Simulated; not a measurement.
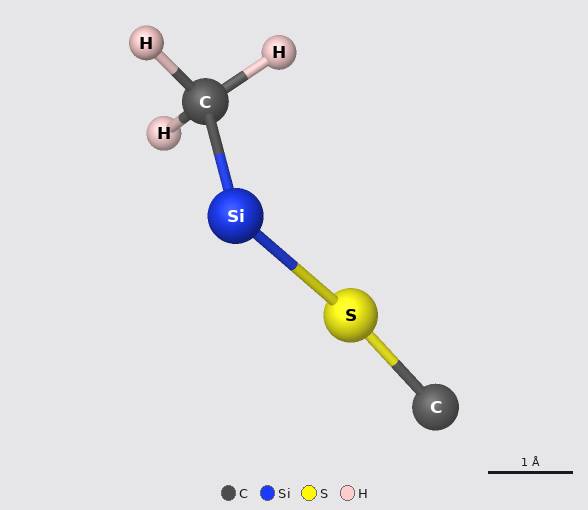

Starting geometry of the run.

Input:

```yaml
crystal:
  periodic: [false, false, false]
  atoms:
    - {symbol: C, position_ang: [-0.029279, -2.882116, 1.957774]}
    - {symbol: Si, position_ang: [-0.933706, -0.564163, -0.904542]}
    - {symbol: S, position_ang: [-0.257644, -1.742151, 0.849376]}
    - {symbol: C, position_ang: [0.162757, 1.038433, -0.493889]}
    - {symbol: H, position_ang: [-0.068623, 1.755410, -1.313667]}
    - {symbol: H, position_ang: [-0.095807, 1.542852, 0.460208]}
    - {symbol: H, position_ang: [1.258817, 0.865768, -0.514264]}
basis:
  gaussian: {orbitals: def2-TZVPD}
total_charge: -1
hamiltonian: {xc: pbe0, dispersion: d4}
relax: {f_tol: 0.005, max_steps: 200}
```

It was started with:

```sh
dft run in.yaml --threads 2 --pin off --events-out ev --progress --plain --max-ram 4352MiB
```

Result (its end):

```
mean field -20824.08000996 eV, -765.2708252978 hartree, gradient 2.6e-5 eV, S^2 0.000000; 1 other end points of the search recorded, 0 dependent functions left out
the calculation of the forces begins
reference -20824.08005324 eV, -765.2708268881 hartree; 23, 23 occupied and 167, 167 virtual orbitals, 1112 factors
Total energy: -20824.25215827 eV, -765.2771516312 hartree
Atom 0 at    -0.008251    -2.793911     1.926250 Å, force     0.000234    -0.000275     0.000530 eV/Å
Atom 1 at    -0.926684    -0.559544    -0.899280 Å, force     0.000020     0.000037     0.000037 eV/Å
Atom 2 at    -0.268461    -1.713852     0.815704 Å, force    -0.000232     0.000526    -0.000723 eV/Å
Atom 3 at     0.160912     1.017451    -0.482121 Å, force    -0.000102    -0.000693     0.000255 eV/Å
Atom 4 at    -0.059756     1.733439    -1.284894 Å, force     0.000179     0.000197     0.000082 eV/Å
Atom 5 at    -0.099581     1.499163     0.464386 Å, force    -0.000088     0.000120    -0.000045 eV/Å
Atom 6 at     1.238335     0.831287    -0.499049 Å, force    -0.000011     0.000087    -0.000137 eV/Å
Dipole moment:     0.164014     0.731340    -0.279376 e Å
```

Cost: the PBE0-D4/def2-TZVPD run behind this (7 atoms in its input) took 39 s of wall time on 2 threads of Arm Neoverse V2. The host was shared, and the program was a development build.
